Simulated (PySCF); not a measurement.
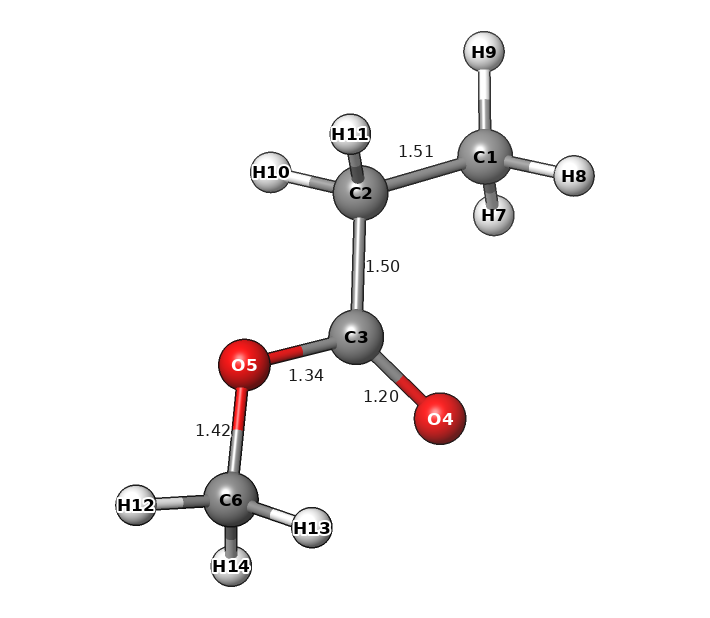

Bond lengths are marked in Å; every bond is drawn as one stick. The geometry was computed by an optimisation with PBE0-D3(BJ)/def2-TZVP. No frequency run is at hand to confirm it as a minimum.

Which of the marked bonds are single, double, triple or aromatic?

Answer. C1–C2 single; C2–C3 single; C3–O4 double; C3–O5 single; O5–C6 single.

Write the SMILES.

Answer. CCC(=O)OC

Run time: the PBE0-D3(BJ)/def2-TZVP geometry optimisation behind this needed 2.5 min of wall time on 2 threads of AMD EPYC 7R43. Shared host.
